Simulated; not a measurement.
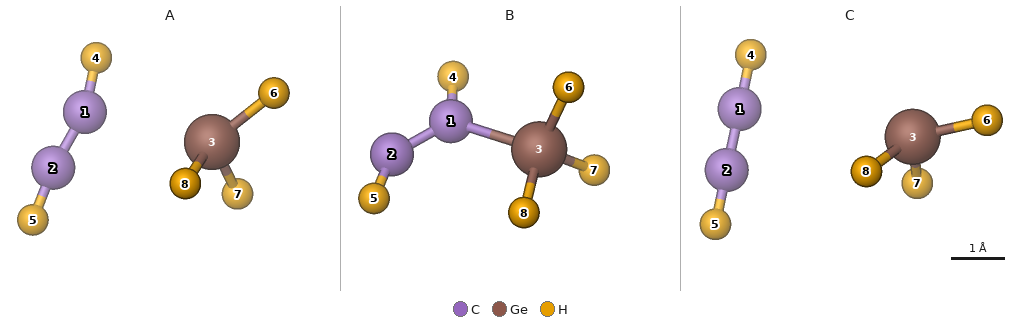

Three geometries of C2H5Ge (multiplicity 2): a saddle point and the two minima that it joins, in shuffled order. A ball-and-stick model, seen at a tilt. Sticks join atoms that are closer than about 1.2 times the sum of their covalent radii (a little more with hydrogen).

Stationary points at PBE0-D4/def2-TZVP, single-point energies with PBE-QIDH (def2-TZVPP where no basis is named). The energies are electronic, without zero-point or thermal terms, and both ends are the minima reached downhill from the saddle, with any fragments still in contact.

Identify the saddle point and describe the reaction.

Frame A is the saddle point. Counted by bonded pieces, C holds C₂H₂ + GeH₃ and B holds C₂H₅Ge. From C over the saddle to B, a bond forms: C1–Ge3 (3.62 → 2.69 → 1.96 Å). The saddle has one imaginary mode, 269i cm⁻¹. With PBE-QIDH the barrier is 5.3 kcal/mol from C and 25.0 kcal/mol from B, and B lies 19.7 kcal/mol below C. By Pauling bond orders of the changing bonds the saddle lies closer to C, the higher end, as Hammond's postulate suggests.

Limits of the set-up: the start holds two separate molecules, 3.5 Å apart at their closest, whose relative position is a soft coordinate.

Run times: 6 timed runs behind this (inputs of 8 atoms) needed 3.3 to 64 s of wall time each (median 29 s), on 4 threads of Arm Neoverse V2. Launch command: `dft run in.yaml --threads 4 --pin off --events-out ev --progress --plain --max-ram 9574MiB`. The hosts were shared with other jobs. The program was a development build.
